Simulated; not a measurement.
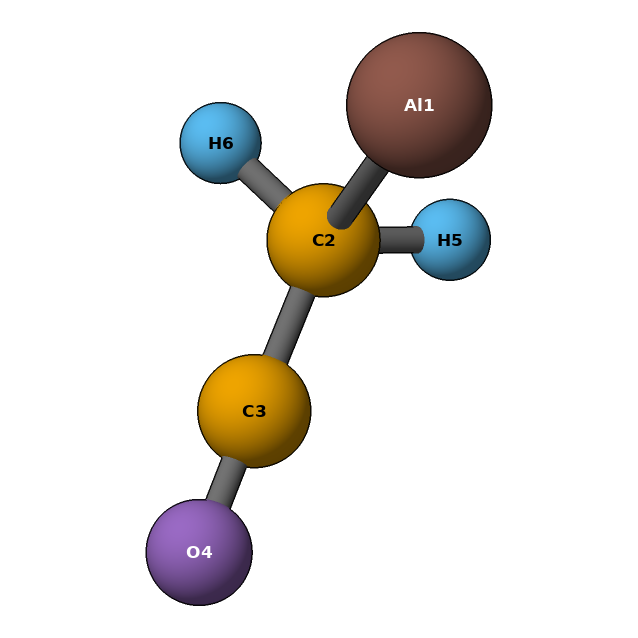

The questions are on Mulliken charges. The species has charge +1 and is a spin singlet. The geometry was computed by an optimisation with PBE0-D4/def2-TZVP. No frequency run is at hand to confirm it as a minimum. Method: RKS PBE0-D4/def2-TZVP.

Give the Mulliken charges atom by atom.

```
atom  value (e)
 Al1       0.66
  C2      −0.47
  C3       0.27
  O4       0.03
  H5       0.25
  H6       0.25
```

Mulliken values depend strongly on the basis set and can even reverse the polarity of a bond.

Timing: the PBE0-D4/def2-TZVP run behind this (6 atoms in its input) needed 19 s (wall time) on 2 threads of Arm Neoverse V1. The host was shared with other jobs. The program was a development build.
